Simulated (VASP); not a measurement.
# Bands of bilayer of black phosphorene along high-symmetry lines

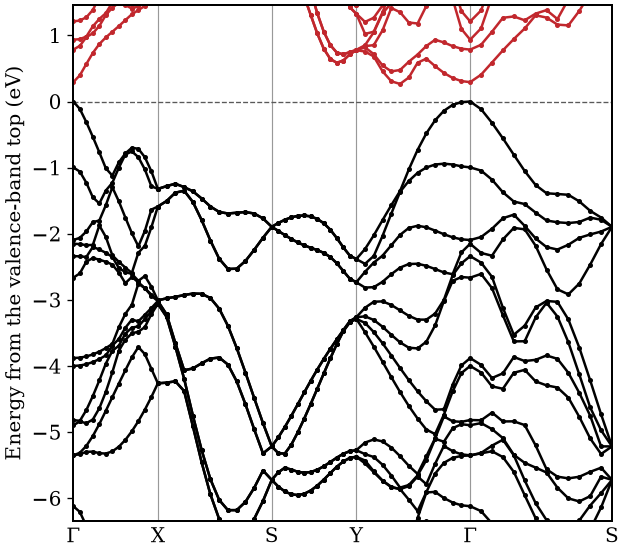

Bilayer of black phosphorene; a = 4.435 Å and b = 3.291 Å in the plane. The bands below were computed with PBE in VASP (a plane-wave cutoff of 350 eV and 7 × 9 × 1 k-points). Dots are the computed points. Zero is the top of the valence band.

On the lines shown, the highest filled state is at Γ, the lowest empty one between Y and Γ (about 38 % of the way from Y). That makes an indirect gap of 0.27 eV. Vertical transitions start at 0.29 eV, at Γ. PBE as a rule gives too small a gap, so the measured one is probably larger.

| point | highest filled (eV) | lowest empty (eV) | difference (eV) |
| --- | --- | --- | --- |
| Γ | 0.00 | 0.29 | 0.29 |
| X | −1.32 | 1.59 | 2.91 |
| S | −1.89 | 1.99 | 3.88 |
| Y | −2.38 | 0.78 | 3.16 |

Some of these levels lie outside the frame of the plot.

Run time: 24 s on 4 MPI ranks of Intel Xeon 6975P-C (Granite Rapids), shared host (VASP, SCF and bands, PBE+D3(BJ), P, 8 atoms, k-mesh 7×9×1, cutoff 350 eV).
